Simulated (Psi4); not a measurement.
**Two attempts at CH5N (methylamine)**

Wanted: the energy of CH5N (methylamine), LCCD/DZ (density fitting, density fitting for correlation, Cartesian functions).

The calculation is run with Psi4 1.11.

4 further runs of the same task are left out: 1 that didn't finish, 3 set aside as unsound or not needed.

**1. The structure to begin with**

CH5N has 7 atoms, charge 0, and is taken as a singlet. SMILES: `CN`. Geometry: relaxed at PBE0-D4/def2-TZVP.

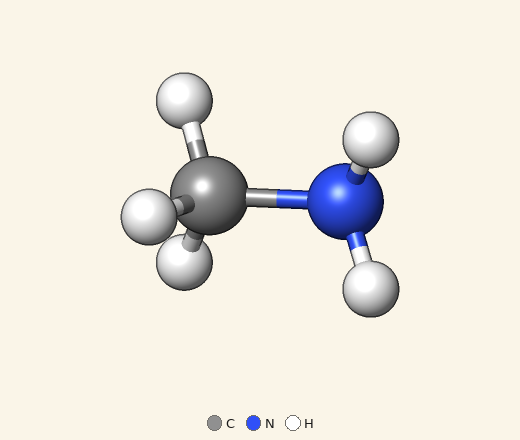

Viewed from a chosen angle; carbon grey, nitrogen blue, hydrogen white.

**2. The input as first written**

The input, run.py:

```python
import psi4

psi4.set_memory(1600000000)
psi4.set_num_threads(1)
psi4.set_output_file('run.log', False)

m = psi4.geometry("""
0 1
C
N 1 1.452965
H 1 1.099826 2 115.35561
H 1 1.092377 3 107.73623 2 122.46097
H 1 1.092331 4 106.94629 3 -115.59514
H 2 1.011827 1 110.64771 5 -179.34126
H 2 1.011904 6 106.74206 1 120.44871
no_reorient
no_com
""")

psi4.set_options({
    'basis': 'DZ',
    'scf_type': 'disk_df',
    'freeze_core': True,
    'cc_type': 'df',
    'diis': False,
    'scf_initial_accelerator': 'none',
    'guess': 'core',
    'maxiter': 50,
})

energy_value, wavefunction = psi4.energy("lccd", molecule=m, return_wfn=True)
print(f'total energy {energy_value:.8f} hartree = {energy_value * 27.211386:.5f} eV')
```

Command:

```
$ python run.py
```

run.log:

```text
INFO     [psi4.driver.task_planner:259] PLANNING Atomic:  keywords={'CC_TYPE': 'DF', 'DIIS': 0, 'FREEZE_CORE': '1', 'GUESS': 'CORE', 'MAXITER': 50, 'SCF_INITIAL_ACCELERATOR': 'NONE', 'SCF_TYPE': 'DISK_DF', 'function_kwargs': {}}
INFO     [psi4.driver.driver:531] Compute energy(): method=lccd, basis=dz, molecule=default, nre=42.140878594563354

    h
    h
    h

    -----------------------------------------------------------------------

    Memory:     1.5 GiB
    Threads:    1
                ecpint, einsums, f̶o̶r̶t̶e̶, gauxc, gcp, g̶d̶m̶a̶, geometric, g̶p̶u̶_̶d̶f̶c̶c̶,
                i̶n̶t̶e̶g̶r̶a̶t̶o̶r̶x̶x̶, i̶p̶i̶, libefp, m̶d̶i̶, m̶p̶2̶d̶, m̶r̶c̶c̶, ooo,
                o̶p̶e̶n̶f̶e̶r̶m̶i̶o̶n̶p̶s̶i̶4̶, pcmsolver, p̶s̶i̶4̶f̶o̶c̶k̶c̶i̶, p̶s̶i̶x̶a̶s̶,
                p̶y̶e̶i̶n̶s̶u̶m̶s̶, r̶e̶s̶p̶, s̶i̶m̶i̶n̶t̶, s̶n̶s̶m̶p̶2̶,
                v̶2̶r̶d̶m̶_̶c̶a̶s̶s̶c̶f̶

   => Loading Basis Set <=

    Name: DZ
    Role: ORBITAL
    Keyword: BASIS

         ---------------------------------------------------------
                                   SCF
                              RHF Reference
                        1 Threads,   1525 MiB Core
         ---------------------------------------------------------

  ==> Geometry <==

    Molecular point group: c1
    Full point group: C1

[... 51 lines left out ...]
  ==> Integral Setup <==

  ==> DiskDFJK: Density-Fitted J/K Matrices <==

    J tasked:                  Yes
    K tasked:                  Yes
    wK tasked:                  No
    Integrals threads:           1
    Memory [MiB]:             1144
    Algorithm:                Core
    Integral Cache:           SAVE
    Schwarz Cutoff:          1E-12
    Fitting Condition:       1E-10

   => Auxiliary Basis Set <=

  Basis Set: (DZ AUX)
    Blend: DEF2-UNIVERSAL-JKFIT
    Number of shells: 80
    Number of basis functions: 282
    Number of Cartesian functions: 282
    Spherical Harmonics?: false
    Max angular momentum: 4

  Minimum eigenvalue in the overlap matrix is 1.0502944421E-02.
  Reciprocal condition number of the overlap matrix is 2.2175681939E-03.
    Using symmetric orthogonalization.

  ==> Pre-Iterations <==

  SCF Guess: Core (One-Electron) Hamiltonian.

   -------------------------------------------------------
    Irrep   Nso     Nmo     Nalpha   Nbeta   Ndocc  Nsocc
   -------------------------------------------------------
     A         30      30       9       9       9       0
   -------------------------------------------------------
    Total      30      30       9       9       9       0
   -------------------------------------------------------

  ==> Iterations <==

                           Total Energy        Delta E     RMS |[F,P]|

   @DF-RHF iter   1:   -84.16044109482257   -8.41604e+01   1.50914e-01
   @DF-RHF iter   2:   -85.05406017960169   -8.93619e-01   9.25385e-02
   @DF-RHF iter   3:   -87.46828594188554   -2.41423e+00   9.18606e-02
[... 46 lines of this table left out ...]
   @DF-RHF iter  50:   -76.92738447959442   -5.14351e-01   9.23590e-02

PsiException: Could not converge SCF iterations in 50 iterations.

  Failed to converge.
```

The script printed:

```text
Traceback (most recent call last):
  File "run.py", line 31, in <module>
    energy_value, wavefunction = psi4.energy("lccd", molecule=m, return_wfn=True)
psi4.driver.p4util.exceptions.SCFConvergenceError: Could not converge SCF iterations in 50 iterations.
```

It took 1.3 s on 1 thread of INTEL XEON PLATINUM 8581C at 2.10GHz (Emerald Rapids), shared host; peak memory 0.15 GiB.

**3. What went wrong**

The run stopped without converging.

The log says `psi4.driver.p4util.exceptions.SCFConvergenceError: Could not converge SCF iterations in 50 iterations.`. What is wrong: the convergence aids are set badly. The sound input differs in these keys, not all of which need be the cause: diis at its default in place of no; scf initial accelerator at its default in place of none; starting guess at its default in place of core.

**4. Try two**

The input, job.py:

```python
import psi4

psi4.set_memory(1600000000)
psi4.set_num_threads(1)
psi4.core.set_output_file('ch5n.out', False)

m = psi4.geometry("""
C
N 1 1.452965
H 1 1.099826 2 115.35561
H 1 1.092377 3 107.73623 2 122.46097
H 1 1.092331 4 106.94629 3 -115.59514
H 2 1.011827 1 110.64771 5 -179.34126
H 2 1.011904 6 106.74206 1 120.44871
no_reorient
no_com
""")

psi4.set_options({
    'basis': 'DZ',
    'scf_type': 'disk_df',
    'freeze_core': True,
    'cc_type': 'df',
})

e_tot, wfn = psi4.energy("lccd", return_wfn=True)
print('E =', round(e_tot, 9))
for k, v in sorted(psi4.core.scalar_variables().items()):
    print(f'{k:45s} {v:18.10f}')
```

Command:

```
$ python job.py
```

ch5n.out:

```text
[...]
  Running in c1 symmetry.
[...]
  Nuclear repulsion =   42.140878594563347
[...]
  Multiplicity = 1
[...]
  Nalpha       = 9
  Nbeta        = 9
[...]
    Number of basis functions: 30
[...]
   @DF-RHF iter   1:   -95.11200700273274   -4.87304e-01   1.20488e-02 DIIS/ADIIS
[...]
   @DF-RHF iter  10:   -95.18611593282827   -2.52953e-12   8.15277e-09 DIIS
[...]
    Orbital Energies [Eh]
    ---------------------
    Doubly Occupied:
       1A    -15.536452     2A    -11.247198     3A     -1.179382
       4A     -0.899974     5A     -0.665183     6A     -0.604084
       7A     -0.558703     8A     -0.514950     9A     -0.380604
[...]
  @DF-RHF Final Energy:   -95.18611593282827
   => Energetics <=
    Nuclear Repulsion Energy =             42.1408785945633468
    One-Electron Energy =                -211.4809281992016849
    Two-Electron Energy =                  74.1539336718100799
    Total Energy =                        -95.1861159328282724
[...]
 Multipole Moments:
 ------------------------------------------------------------------------------------
     Multipole            Electronic (a.u.)      Nuclear  (a.u.)        Total (a.u.)
 ------------------------------------------------------------------------------------
 L = 1.  Multiply by 2.5417464519 to convert [e a0] to [Debye]
 Dipole X            :          0.0000736           -0.0001713           -0.0000977
 Dipole Y            :          0.0082572            0.6973995            0.7056567
 Dipole Z            :          0.9416507           -1.1706393           -0.2289886
 Magnitude           :                                                    0.7418808
[...]
	DF-MP2 Total Energy (a.u.)         :   -95.38201900612442
[...]
```

Standard output:

```text
E = -95.410417635
CURRENT CORRELATION ENERGY                         -0.2243017017
CURRENT ENERGY                                    -95.4104176345
CURRENT REFERENCE ENERGY                          -95.1861159328
DD SOLVATION ENERGY                                 0.0000000000
HF KINETIC ENERGY                                  95.2440679157
HF POTENTIAL ENERGY                              -190.4301838486
HF TOTAL ENERGY                                   -95.1861159328
HF VIRIAL RATIO                                     1.9993915423
LCCD CORRELATION ENERGY                            -0.2243017017
LCCD DOUBLES ENERGY                                -0.2243017017
LCCD SINGLES ENERGY                                 0.0000000000
LCCD TOTAL ENERGY                                 -95.4104176345
MP2 CORRELATION ENERGY                             -0.1959030733
MP2 DOUBLES ENERGY                                 -0.1959030733
MP2 SINGLES ENERGY                                  0.0000000000
MP2 TOTAL ENERGY                                  -95.3820190061
NUCLEAR REPULSION ENERGY                           42.1408785946
ONE-ELECTRON ENERGY                              -211.4809281992
PCM POLARIZATION ENERGY                             0.0000000000
PE ENERGY                                           0.0000000000
SCF ITERATION ENERGY                              -95.1861159328
SCF ITERATIONS                                     10.0000000000
SCF TOTAL ENERGY                                  -95.1861159328
SCS(N)-MP2 CORRELATION ENERGY                      95.1861159328
SCS(N)-MP2 TOTAL ENERGY                             0.0000000000
SCS-MP2 CORRELATION ENERGY                         95.1861159328
SCS-MP2 TOTAL ENERGY                                0.0000000000
SOS-MP2 CORRELATION ENERGY                         95.1861159328
SOS-MP2 TOTAL ENERGY                                0.0000000000
TWO-ELECTRON ENERGY                                74.1539336718
```

Wall time 2 s (1 thread of INTEL XEON PLATINUM 8581C at 2.10GHz (Emerald Rapids), shared host); peak memory 0.2 GiB.

**5. Outcome**

Level: LCCD/DZ (density fitting, density fitting for correlation, Cartesian functions).

```
                                   quantity         value
                               total energy  -95.41042 Eh
        HOMO energy (Hartree–Fock orbitals)     -10.36 eV
        LUMO energy (Hartree–Fock orbitals)       6.31 eV
      HOMO–LUMO gap (Hartree–Fock orbitals)      16.67 eV
correlation energy (2 core orbitals frozen)    -224.3 mEh
```
